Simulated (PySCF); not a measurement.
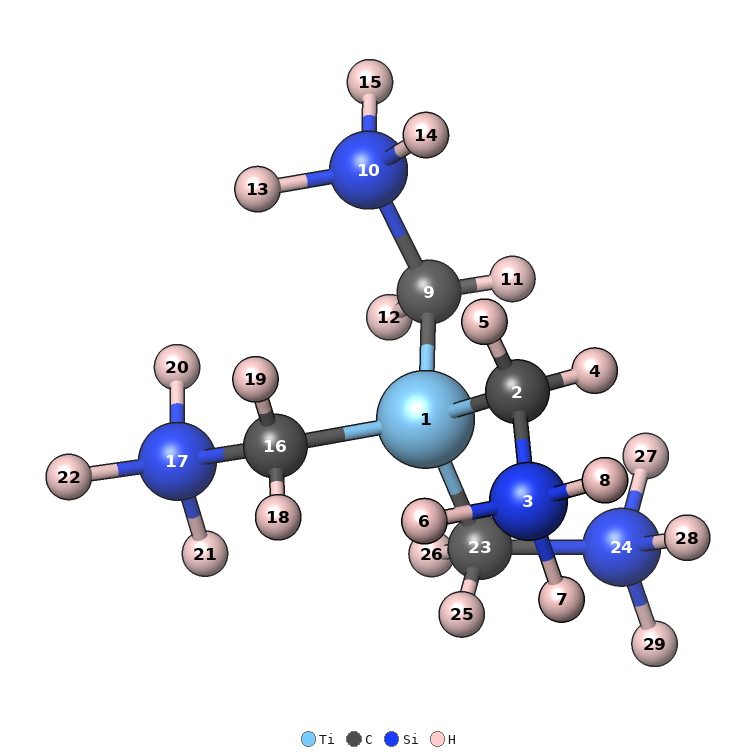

Atoms carry their numbers in the input. The species is neutral and a spin singlet. The geometry was computed by an optimisation with PBE0-D3(BJ)/def2-SVP. No frequency run is at hand to confirm it as a minimum.

List the bonds and their lengths. Leave out bonds to hydrogen.

```tsv
bond	length (Å)
Ti1–C2	2.048
Ti1–C9	2.048
Ti1–C16	2.048
Ti1–C23	2.048
C2–Si3	1.871
C9–Si10	1.871
C16–Si17	1.871
C23–Si24	1.871
```

Run time: the PBE0-D3(BJ)/def2-SVP geometry optimisation behind this (29 atoms in its input) took 12 min on 2 threads of Intel Xeon Platinum 8259CL, with a peak memory of 1.9 GiB. The host was shared, so the time is rough.
